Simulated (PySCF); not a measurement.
Run report: CH₉B₂NSi, NMR shielding calculation

System: CH₉B₂NSi, SMILES BCBN[SiH3].
Method: GIAO PBE0/pcSseg-1 NMR shielding, non-relativistic, gas phase (PySCF 2.14.0).

The geometry comes from this level: GFN2-xTB. Figures and captions count atoms from 1; the log counts them from 0 in places.

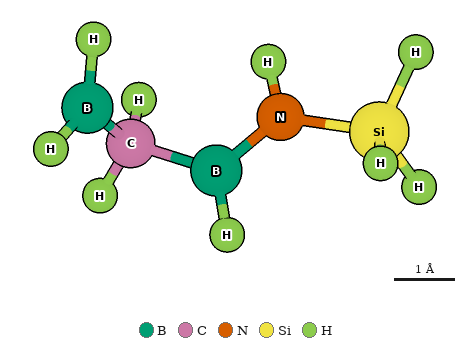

Fig. 1: The structure (ball-and-stick view, seen at a tilt). Bond lengths as drawn: B–C 1.56 to 1.60 Å, B–H 1.17 Å, B–N 1.40 Å, C–H 1.09 Å, H–N 1.01 Å, H–Si 1.46 to 1.47 Å and N–Si 1.74 Å.

### Input
```
{"job": {"kind": "nmr", "xc": "PBE0", "basis": "pcSseg-1", "pop": true}, "charge": 0, "multiplicity": 1}
B     -2.386257     0.238005    -0.092088
C     -1.575242    -0.454133     1.041187
B     -0.128389     0.218083     0.967230
N      0.861039    -0.332644     0.149003
Si     2.509130     0.181319    -0.088377
H     -2.393215    -0.212096    -1.174671
H     -2.956654     1.240237     0.111417
H     -1.478137    -1.529505     0.891284
H     -1.994782    -0.272911     2.029025
H      0.133005     1.183457     1.577629
H      0.589974    -1.149569    -0.379726
H      3.002424    -0.650888    -1.187951
H      2.534357     1.600949    -0.439878
H      3.282070    -0.060776     1.133798
```

The first line tells a small driver script what to run in PySCF; the rest is the geometry in Å.

Machine: 1 CPU thread, shared host.

Launch command:
```bash
OMP_NUM_THREADS=1 python <driver script> task.json out
```

### What the program printed
```
coarse grid: 11528 points
cycle   1  E = -437.0782153004  dE =  1.765e-01  |g| = 4.570e-01  |ddm| = 3.125e+00
cycle   2  E = -437.0574404522  dE =  2.077e-02  |g| = 5.552e-01  |ddm| = 7.933e-01
cycle   3  E = -437.1290456939  dE = -7.161e-02  |g| = 6.605e-02  |ddm| = 4.552e-01
cycle   4  E = -437.1298960826  dE = -8.504e-04  |g| = 3.011e-02  |ddm| = 7.124e-02
cycle   5  E = -437.1301090310  dE = -2.129e-04  |g| = 5.599e-03  |ddm| = 2.482e-02
cycle   6  E = -437.1301171291  dE = -8.098e-06  |g| = 1.149e-03  |ddm| = 6.312e-03
final grid: 104896 points
cycle   7  E = -437.1531928234  dE = -2.696e-05  |g| = 7.360e-03  |ddm| = 2.056e-02
cycle   8  E = -437.1531856810  dE =  7.142e-06  |g| = 9.324e-03  |ddm| = 1.333e-02
cycle   9  E = -437.1532061645  dE = -2.048e-05  |g| = 8.313e-04  |ddm| = 7.087e-03
cycle  10  E = -437.1532063169  dE = -1.524e-07  |g| = 2.444e-04  |ddm| = 7.199e-04
cycle  11  E = -437.1532063299  dE = -1.303e-08  |g| = 4.055e-05  |ddm| = 1.888e-04
cycle  12  E = -437.1532063304  dE = -4.410e-10  |g| = 1.066e-05  |ddm| = 4.686e-05
```

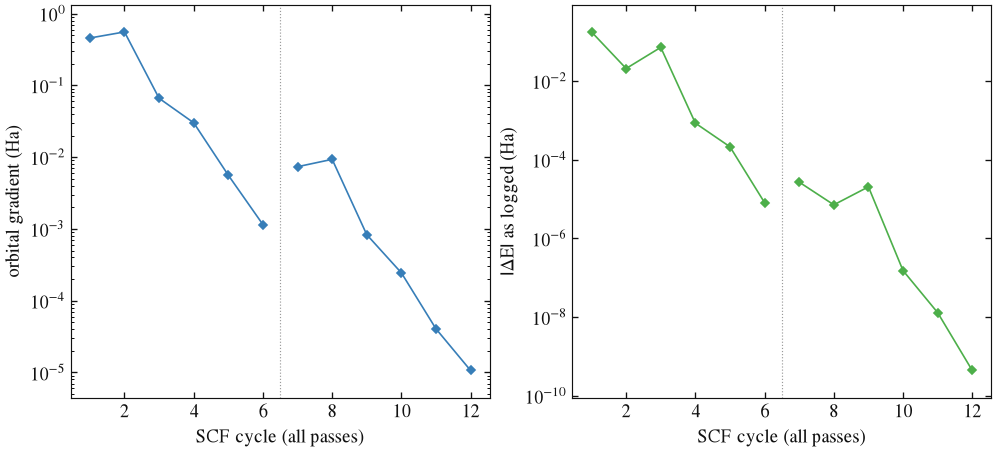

Fig. 2: Convergence of the self-consistent field: orbital gradient and size of the energy change against the SCF cycle. The dotted line marks the change from a coarse to the final integration grid. The first 6 cycles use a coarse grid, the final grid takes over at cycle 7, and the field converges after 12 cycles in all.

```
converged SCF energy = -437.1532063304

GIAO shielding tensors (ppm)
atom      isotropic    diamagn.    paramagn.     s11        s22        s33       span
  0 B       15.668     192.978    -177.310    -63.805    -23.335    134.145    197.950
  1 C      138.537     255.913    -117.376     68.176    149.279    198.157    129.981
  2 B       55.169     196.255    -141.086     18.399     33.511    113.598     95.199
  3 N      149.734     324.986    -175.251     40.946    180.802    227.456    186.511
  4 Si     405.030     879.308    -474.279    370.438    387.243    457.408     86.970
  5 H       23.998      30.616      -6.619     15.953     26.915     29.125     13.171
  6 H       23.862      29.991      -6.129     16.499     26.912     28.176     11.677
  7 H       29.295      33.018      -3.723     26.867     28.136     32.882      6.015
  8 H       28.709      30.310      -1.600     26.035     27.893     32.200      6.166
  9 H       26.467      32.040      -5.574     25.206     25.409     28.786      3.580
 10 H       27.540      35.165      -7.625     22.180     28.210     32.231     10.052
 11 H       27.064      28.739      -1.675     23.819     25.849     31.522      7.703
 12 H       26.975      29.074      -2.099     23.590     25.656     31.679      8.090
 13 H       26.884      28.325      -1.440     23.440     25.387     31.826      8.385
```

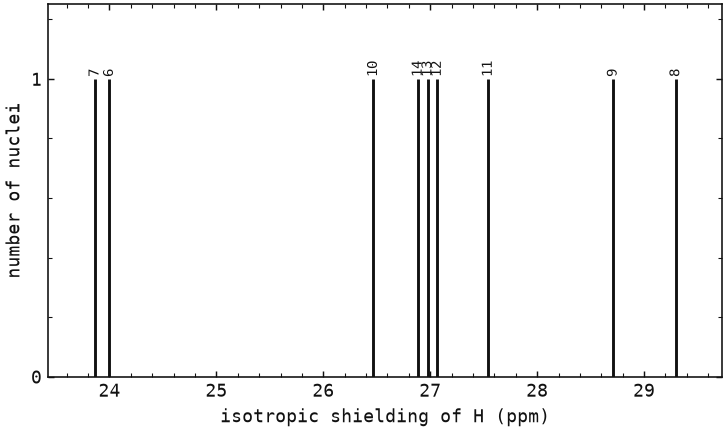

Fig. 3: Isotropic shieldings of the hydrogen nuclei in this fixed geometry, labelled by atom number; shielding grows to the right, so chemical shift grows to the left. The least shielded is H7 (23.9 ppm), the most shielded H8 (29.3 ppm).

### Key numbers

```json
{"quantity": "outcome", "value": "converged"}
{"quantity": "total energy", "value": "−437.153206 hartree"}
{"quantity": "HOMO", "value": "−8.25 eV"}
{"quantity": "LUMO", "value": "−1.39 eV"}
{"quantity": "dipole moment", "value": "1.55 D"}
{"quantity": "isotropic shielding, B", "value": "15.7 to 55.2 ppm"}
{"quantity": "isotropic shielding, C", "value": "138.5 ppm"}
{"quantity": "isotropic shielding, N", "value": "149.7 ppm"}
{"quantity": "isotropic shielding, Si", "value": "405.0 ppm"}
{"quantity": "isotropic shielding, H", "value": "23.9 to 29.3 ppm"}
{"quantity": "wall time", "value": "11 s"}
{"quantity": "peak memory", "value": "0.73 GiB"}
```

### Remarks

Settings chosen away from the usual ones: PBE0/pcSseg-1.

Hardware used: one thread of Arm Neoverse V1. The machine was shared with other jobs.
